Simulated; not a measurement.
# SnCl2 (model cell, started as CdI2 type): from the cell to its phonons, part 2 of 3

Wanted: phonon frequencies of SnCl2 (model cell, started as CdI2 type) and what follows from them.

DFT PBEsol, scalar-relativistic, plane waves, PAW.

So far: Starting point; Coarse relaxation; Bringing the structure to rest. The relaxed cell has a = 4.205, c = 6.199 Å (conventional setting).

The structure was built from a prototype and need not be the compound's stable phase.

## (4) Tight relaxation

Phonons need a cell at rest on their own settings, so the relaxation is repeated with tight tolerances on forces and stress, using the mesh and the filling of the phonon run that follows.

Input file input.yaml:

```yaml
crystal:
  lattice:
    - [4.2046702644, 0.0, 0.0]
    - [-2.1023351322, 3.6413512635, 0.0]
    - [0.0, 0.0, 6.1990945497]
  atoms:
    - { symbol: Sn, position: [0.0, 0.0, 0.0] }
    - { symbol: Cl, position: [0.3333333333, 0.6666666667, 0.2397762079] }
    - { symbol: Cl, position: [0.6666666667, 0.3333333333, 0.7602237921] }
kpoints:
  mp_grid: { grid: [9, 9, 4] }
hamiltonian:
  xc: pbesol
scf:
  occupations: { method: fixed }
output:
  forces: true
  stress: true
  eigenvalues: true
relax:
  adjacent_minimum: "off"
  f_tol: 0.001
  max_steps: 60
  cell: { stress_tol: 0.01 }
```

The run is started by

```sh
dft run input.yaml --threads 4 --pin off --max-ram 7168MiB --backend cpu --events-out ev --progress --plain --runs-dir out
```

Numbers of over 12 decimals in the logs are rounded to 6 here.

The log of the run:

```text
[...]
Crystal: 3 atoms, lattice volume = 94.912 Å³
Basis set: ecut = 420 eV, 1851 PW (Γ), exchange–correlation on 60×60×90 points (8 copies of the dense FFT grid, shifted against one another)
Bands: 18, of which v1, the nominal top of the filled ones, is band 14 counted from 1 (13 counted from 0)
Symmetry: 12 space group operations
[...]
k-points: 43 of 324
[...]
--- Relaxed structure (4 steps of the walk, 4 accepted, 2 SCFs on fresh bases) ---
[...]
cell:  # Å, volume = 94.7121 Å³
    - [4.204472, 0, -6.420563631288269e-19]
    - [-2.102236, 3.641180, 3.210281815643725e-19]
    - [-9.466064758931067e-19, 0, 6.186597]
  atoms:
    - { symbol: Sn, position: [0, 0, 0] }
    - { symbol: Cl, position: [0.333333, 0.666667, 0.240313] }
    - { symbol: Cl, position: [0.666667, 0.333333, 0.759687] }
[key lines of the parts left out:]
SCF converged after 4 iterations
Free energy (F): -8074.199858 eV
Fermi energy:    2.938800 eV
P = ⅓ Tr σ = 0.0038 GPa (0.038 kbar)
```

The job ended after 7.8 s (4 threads of Arm Neoverse V1, shared host; peak memory 0.42 GiB; 29 s of CPU time).

The steps of the relaxation:

| step | energy less that of the first step (eV) | largest force component (eV/Å) | pressure (GPa) | volume (Å³) |
| --- | --- | --- | --- | --- |
| 1 | 0.0000 | 0.0017 | 0.00 | 94.91 |
| 2 | 0.0000 | 0.0008 | -0.01 | 94.89 |
| 3* | 0.0000 | 0.0008 | -0.01 | 94.89 |
| 4 | 0.0000 | 0.0005 | 0.00 | 94.87 |
| 5 | 0.0000 | 0.0004 | 0.00 | 94.71 |
| 6* | 0.0000 | 0.0004 | 0.00 | 94.71 |

Relaxation steps marked * repeat the geometry before them on a plane-wave basis chosen anew for their cell, so energy and pressure can jump there.

The run keeps the 12 symmetry operations that it works with, so distortions that break them were not tested.

| conventional cell, symmetrised | before | after | change |
| --- | --- | --- | --- |
| a (Å) | 4.205 | 4.204 | -0.0 % |
| b (Å) | 4.205 | 4.204 | -0.0 % |
| c (Å) | 6.199 | 6.187 | -0.2 % |
| volume (Å³/atom) | 31.64 | 31.57 | -0.2 % |

The relaxed structure:

```
Sn Cl
1.0
     4.20447    0.00000    0.00000
    -2.10224    3.64118    0.00000
     0.00000    0.00000    6.18660
Sn Cl
1 2
Cartesian
  0.0000 0.0000 0.0000
  0.0000 2.4275 1.4867
  2.1022 1.2137 4.6999
```

Numbers from this step:

```
pressure           : 0.003833 GPa
gap on the k-mesh  : 2.037 eV
volume per atom    : 31.57 Å³
direct gap on mesh : 2.600 eV
```

The largest force component left is 0.41 meV/Å and the pressure is 0.004 GPa, within the tolerances set. The cell now holds 31.57 Å³/atom.

## (5) Zone-centre response

The zone centre comes first: it holds the modes that light can see, as far as symmetry allows. The response to a homogeneous field gives the Born charges and the dielectric tensor, and its change with displacement the Raman tensors.

Input file input.yaml:

```yaml
crystal:
  lattice:
    - [4.2044724114, 0.0, 0.0]
    - [-2.1022362057, 3.6411799178, 0.0]
    - [0.0, 0.0, 6.1865968417]
  atoms:
    - { symbol: Sn, position: [0.0, 0.0, 0.0] }
    - { symbol: Cl, position: [0.3333333333, 0.6666666667, 0.2403134684] }
    - { symbol: Cl, position: [0.6666666667, 0.3333333333, 0.7596865316] }
kpoints:
  mp_grid: { grid: [9, 9, 4] }
hamiltonian:
  xc: pbesol
scf:
  occupations: { method: fixed }
output:
  eigenvalues: true
phonons:
  method: dfpt
  dielectric: true
  rigid_motions: translations
  raman: true
```

The log of the run:

```text
[...]
Crystal: 3 atoms, lattice volume = 94.712 Å³
Basis set: ecut = 420 eV, 1839 PW (Γ), exchange–correlation on 60×60×90 points (8 copies of the dense FFT grid, shifted against one another)
Bands: 18, of which v1, the nominal top of the filled ones, is band 14 counted from 1 (13 counted from 0)
Symmetry: 12 space group operations
k-points: 95 of 324 (irreducible under 2 space group operations, time reversal used)
[...]
SCF iter   1: F=—  HF=-8074.206527 eV  |F-HF|=—  |Δ(HF+E_count)|=         —  Δρ=3.63e-3  dr2=1.93e-2  ethr=1.77e-3  ⟨swp⟩=5.0  Hψ=7634  notcnv=0  defer=180
[...]
SCF iter   9: F=-8074.199858 eV  HF=-8074.199858 eV  |F-HF|=9.09e-12  |Δ(HF+E_count)|=  3.49e-10  Δρ=5.55e-8  dr2=3.51e-12  ethr=1.00e-12  ⟨swp⟩=9.9  Hψ=11671  notcnv=0
SCF 1 converged in 9 iterations: F = -8074.199858 eV  dr2 = 3.51e-12
[...]
NSCF: frozen V_eff on 4 k-points
DFPT response loops at Γ: preconditioner auto → none (the input reference at scf.mixing.eps_inf says where Resta's filter doesn't serve); β = 0.50; Broyden in place of MSR1
── the response to a field inside a basis, on 10×10×6 k-points: an SCF that follows is theirs, and a resumed run solves both again ──
Bands: 15, of which v1, the nominal top of the filled ones, is band 14 counted from 1 (13 counted from 0)
k-points: 165 of 600 (irreducible under 4 space group operations)
[...]
Eigensolver: Dense (165 Hₖ)
SCF iter   1: F=—  HF=-8074.197036 eV  |F-HF|=—  |Δ(HF+E_count)|=         —  Δρ=9.61e-5  dr2=1.38e-6  ethr=1.00e-1
[...]
SCF iter   5: F=-8074.197038 eV  HF=-8074.197038 eV  |F-HF|=4.64e-11  |Δ(HF+E_count)|=  3.11e-10  Δρ=2.37e-7  dr2=8.86e-11  ethr=2.52e-12
SCF 1 converged in 5 iterations: F = -8074.197038 eV  dr2 = 8.86e-11
[...]
SCF converged after 9 iterations
Free energy (F): -8074.199858 eV
[...]
Internal energy: -8074.199858 eV  (E = F + TS)
E sigma→0 (E₀):  -8074.199858 eV
Fermi energy:    2.938800 eV
[...]
--- Band table (eV; the first three rows and the last of 95) ---
  k-point 0: bands = [... 10 lower, 0.6624, 0.6624, 1.2461, 1.6853, 5.1573, 6.8961, 6.8961, 10.0749]
  k-point 1: bands = [... 10 lower, 0.7045, 0.7045, 0.8255, 2.1139, 5.0702, 6.8464, 6.8464, 10.4105]
  k-point 2: bands = [... 10 lower, 0.5758, 0.7305, 0.7305, 2.3756, 4.9755, 6.7983, 6.7983, 11.1796]
  k-point 94: bands = [... 10 lower, 0.0578, 0.8726, 0.9664, 2.7119, 6.5992, 6.9622, 7.5855, 10.2406]
--- Phonons (Γ-DFPT): 4 representative perturbations + reference, on 95 of 324 k-points (Σ response iterations 13) ---
  k mesh reduced under 2 symmetry operations, with k and −k counted as one. Each operation leaves every solved perturbation unchanged. A smaller set is not considered because the run solves the response to a homogeneous field
  ASR residual: 8.070e-5 → 0.000e0 eV/Å²; symmetrization residual: 1.354e-5 eV/Å²
  ASR residual per site (eV/Å²): 8.07e-5 2.57e-5 2.57e-5
  Γ frequencies (cm⁻¹): 0.00 0.00 0.00 57.17 57.17 147.38 147.38 172.42 182.27
  ε∞ (high-frequency dielectric tensor):
        4.700013     0.000000     0.000000
        0.000000     4.700013     0.000000
        0.000000     0.000000     2.975580
  ε⁰ (static dielectric tensor: ions relaxed, cell fixed):
       68.139144    -0.000000     0.000000
       -0.000000    68.139144    -0.000000
        0.000000    -0.000000     3.724133
  ε⁰ − ε∞ (ionic part):
       63.439131    -0.000000     0.000000
       -0.000000    63.439131    -0.000000
        0.000000    -0.000000     0.748552
  softest optical mode at Γ: 57.17 cm⁻¹; the repairs (sum rule, projections) moved no ω² at Γ by more than (1.06 cm⁻¹)²
  Born effective charges Z* (e; rows j = field, columns β = displacement):
    site 0:
         4.20909    0.00000    0.00000
         0.00000    4.20909   -0.00000
         0.00000   -0.00000    1.45766
    site 1:
        -2.10454   -0.00000   -0.00000
        -0.00000   -2.10454    0.00000
        -0.00000    0.00000   -0.72883
    site 2:
        -2.10454   -0.00000   -0.00000
        -0.00000   -2.10454   -0.00000
        -0.00000    0.00000   -0.72883
  Z* charge neutrality: 1.010e-3 e pre-enforcement
  solved inside a basis spanned on kpoints, on 10×10×6 k-points: ε∞ is read to err by 1.2e-2, Z* by 1.5e-2 e (field_mesh: kpoints solves on kpoints); Z* is corrected for what the basis lacks
  Raman tensors (in the event stream and the table raman_tensors.tsv): an entry may err by 4.3e-3 Å², one of the second-order susceptibility by 1.5e-20 pm/V (basis, points and sum rule); their sum over the sites missed zero by 8.882e-16 Å² ahead of its enforcement
  optical modes at Γ without the LO–TO term, one row a degenerate level:
      ω (cm⁻¹)  modes    IR ((D/Å)²/amu)  static Raman (Å⁴/amu)  depolarisation
         57.17      2            18.4160                 0.0000               —
        147.38      2             0.0000                17.2024           0.750
        172.42      1             0.0000                65.7524           0.132
        182.27      1             1.1043                 0.0000               —
  optical modes at Γ + LO–TO along q̂ = [1.0000, 0.0000, 0.0000]:
      ω (cm⁻¹)  modes    IR ((D/Å)²/amu)  static Raman (Å⁴/amu)  depolarisation
         57.17      1             9.2080                 0.0000               —
        147.38      2             0.0000                17.2024           0.750
        172.42      1             0.0000                65.7524           0.132
        182.27      1             1.1043                 0.0000               —
        217.69      1             9.2080                 0.0000               —
  optical modes at Γ + LO–TO along q̂ = [0.0000, 1.0000, 0.0000]:
      ω (cm⁻¹)  modes    IR ((D/Å)²/amu)  static Raman (Å⁴/amu)  depolarisation
         57.17      1             9.2080                 0.0000               —
        147.38      2             0.0000                17.2024           0.750
        172.42      1             0.0000                65.7524           0.132
        182.27      1             1.1043                 0.0000               —
        217.69      1             9.2080                 0.0000               —
  optical modes at Γ + LO–TO along q̂ = [0.0000, 0.0000, 1.0000]:
      ω (cm⁻¹)  modes    IR ((D/Å)²/amu)  static Raman (Å⁴/amu)  depolarisation
         57.17      2            18.4160                 0.0000               —
        147.38      2             0.0000                17.2024           0.750
        172.42      1             0.0000                65.7524           0.132
        203.91      1             1.1043                 0.0000               —
```

Wall time 6.1 min (4 threads); peak memory 2 GiB; 24 min of CPU time.

Numbers from this step:

```
sum-rule residual before enforcement                    : 8.07e-5 eV/Å²
miss of the charge sum rule                             : 0.001010 e
estimated error of the dielectric tensor                : 0.01183
estimated error of the Born charges                     : 0.01495 e
point group                                             : -3m
highest optical mode at the zone centre (no LO-TO term) : 182.3 cm⁻¹
lowest optical zone-centre mode                         : 57.17 cm⁻¹
mean high-frequency dielectric constant                 : 4.125
largest Born charge (third of the trace)                : 3.292 e
mean static dielectric constant                         : 46.67
top of the zone-centre spectrum with the field          : 217.7 cm⁻¹
```

Without the LO-TO term. Patterns of degenerate modes are one choice out of their space. The modes at Γ (shares of kinetic energy by element, %):

| mode | frequency (cm⁻¹) | symmetry | Sn % | Cl % |
| --- | --- | --- | --- | --- |
| 1 | 0.0 | acoustic | 63 | 37 |
| 2 | 0.0 | acoustic | 63 | 37 |
| 3 | 0.0 | acoustic | 63 | 37 |
| 4 | 57.2 | Eu | 37 | 63 |
| 5 | 57.2 | Eu | 37 | 63 |
| 6 | 147.4 | Eg | 0 | 100 |
| 7 | 147.4 | Eg | 0 | 100 |
| 8 | 172.4 | A1g | 0 | 100 |
| 9 | 182.3 | A2u | 37 | 63 |

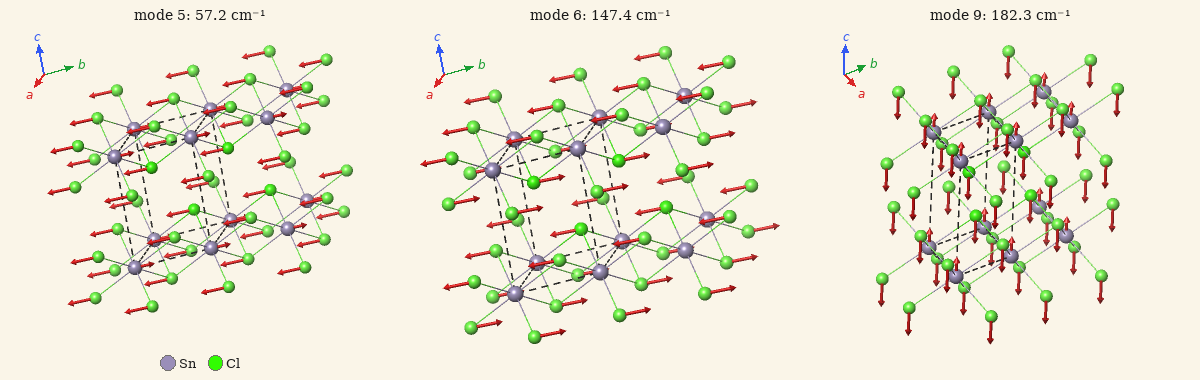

Displacement patterns of modes 5, 6 and 9 at Γ; arrows are exaggerated. 1×2×1 cells are drawn. Some periodic images of atoms are drawn too.

Optical modes at the zone centre, without and with the macroscopic field of the longitudinal modes; each column is sorted by frequency, so a row need not hold one and the same mode. Modes with and without the field, by row:

| rank among optical modes | no field (cm⁻¹) | q along (1, 0, 0) (cm⁻¹) | q along (0, 0, 1) (cm⁻¹) |
| --- | --- | --- | --- |
| 1 | 57.2 | 57.2 | 57.2 |
| 2 | 57.2 | 147.4 | 57.2 |
| 3 | 147.4 | 147.4 | 147.4 |
| 4 | 147.4 | 172.4 | 147.4 |
| 5 | 172.4 | 182.3 | 172.4 |
| 6 | 182.3 | 217.7 | 203.9 |

Born charge (rows field, columns displacement) (e), principal values of the symmetric part by kind of site:

| atom | atoms with these values | low | middle | high | mean |
| --- | --- | --- | --- | --- | --- |
| Sn1 | 1 | 1.46 | 4.21 | 4.21 | 3.29 |
| Cl2 | 2 | -2.10 | -2.10 | -0.73 | -1.65 |

In full for Cl2:

```
-2.10  0.00  0.00
 0.00 -2.10  0.00
 0.00  0.00 -0.73
```

High-frequency dielectric tensor:

```
4.70 0.00 0.00
0.00 4.70 0.00
0.00 0.00 2.98
```

Static dielectric tensor (ions relaxed, fixed cell):

```
68.14  0.00  0.00
 0.00 68.14  0.00
 0.00  0.00  3.72
```

Transverse modes. Infrared lines, with heights relative to the strongest:

| position (cm⁻¹) | label | relative intensity |
| --- | --- | --- |
| 57 | Eu | 100 |
| 147 | Eg | 0.0 |
| 172 | A1g | 0.0 |
| 182 | A2u | 6.0 |

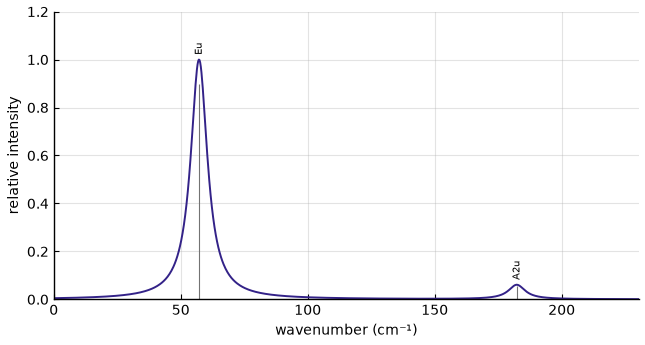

The infrared spectrum, broadened with Lorentzians of width 8 cm⁻¹; bars mark the lines.

Activity x (w_L - w)^4 (n + 1)/w, 532 nm, 300 K; modes without the macroscopic field alone. Lines of the Raman spectrum (strongest = 100):

| position (cm⁻¹) | label | relative intensity |
| --- | --- | --- |
| 57 | Eu | 0.0 |
| 147 | Eg | 34 |
| 172 | A1g | 100 |
| 182 | A2u | 0.0 |

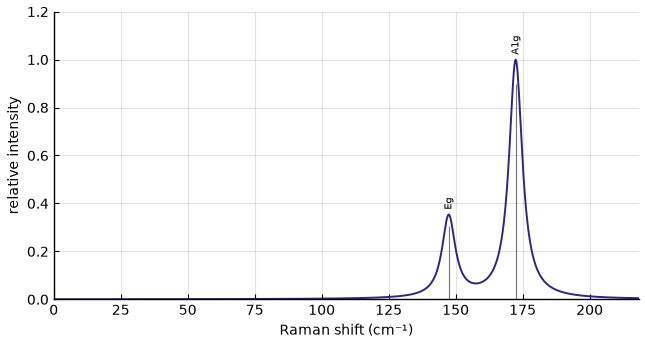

The Raman spectrum, broadened with Lorentzians of width 6 cm⁻¹; bars mark the lines.

Before it was imposed, the acoustic sum rule was missed by 8.1e-5 eV/Å² and the charge sum rule by 0.0010 e. Small misses are needed for a sound result but don't prove that mesh and cutoff are converged. The lowest optical mode is real, 57.2 cm⁻¹.

(Part 2 of 3 ends here.)

[Logs are printed without paths, hosts, clocks, repeated set-up lines and the standing remarks that a program may print on its own settings, such as how far it seeks lower states.]

[Hosts, paths, dates, database ids (printed as entryN), source tags and the programs' standing remarks are cut or masked in the printed files.]
